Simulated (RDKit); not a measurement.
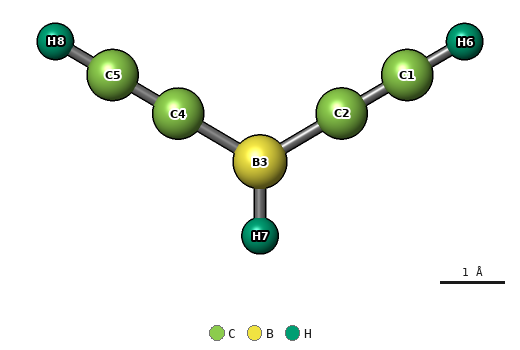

**Figure 1.** The structure (ball-and-stick view, seen on its broad side; atoms are numbered from 1 in the order of the input).

# Single-point calculation, with input and output: C₄H₃B

- system: C₄H₃B, SMILES C#CBC#C
- method: UFF (RDKit 2026.09.1)

The geometry comes from this level: GFN2-xTB.

### Log
```
perceived SMILES: C#CBC#C
UFF energy 0.03982 kcal/mol, gradient norm 30.6147 kcal/mol/angstrom
```

This output came from the following input.

### Input (run.py)
```python
# UFF energy with RDKit
import json
import numpy as np
from rdkit import Chem
from rdkit.Chem import AllChem
from rdkit.Chem import rdDetermineBonds

mol = Chem.MolFromXYZFile("mol.xyz")
rdDetermineBonds.DetermineBonds(mol, charge=0)
print("perceived SMILES:", Chem.MolToSmiles(Chem.RemoveHs(mol)))
symbols = [a.GetSymbol() for a in mol.GetAtoms()]
start = mol.GetConformer().GetPositions().copy()

ff = AllChem.UFFGetMoleculeForceField(mol)
e = ff.CalcEnergy()
g = np.array(ff.CalcGrad()).reshape(-1, 3)
print(f"UFF energy {e:.5f} kcal/mol, gradient norm {np.linalg.norm(g):.4f} kcal/mol/angstrom")
json.dump(dict(symbols=symbols, start=start.tolist(), energy=e, gradient=g.tolist()), open("results.json", "w"))
```

### File mol.xyz
```
8

C      0.041030     1.945390     1.388390
C      0.393200     0.985860     0.748600
B      0.837240    -0.212670    -0.044780
C     -0.199060    -1.034970    -0.761400
C     -1.028900    -1.694440    -1.336390
H     -0.263480     2.783230     1.947260
H      1.971960    -0.502160    -0.102500
H     -1.751990    -2.270240    -1.839170
```

Run as:
```bash
python run.py
```

### Results in brief

| quantity | value |
| --- | --- |
| outcome | converged |
| total energy | 0.000063 hartree |
| largest force | 0.832 eV/Å |
| hardware | 1 thread of Intel Xeon @ 2.50GHz (Skylake/Cascade Lake), 256 GiB of memory available, shared host |
| peak memory | 0.074 GiB |

Time and hardware: the RDKit run behind this (8 atoms in its input) took 0.46 s of wall time on one thread of Intel Xeon Platinum 8259CL (Skylake/Cascade Lake). The machine was shared with other jobs, which can slow a run.
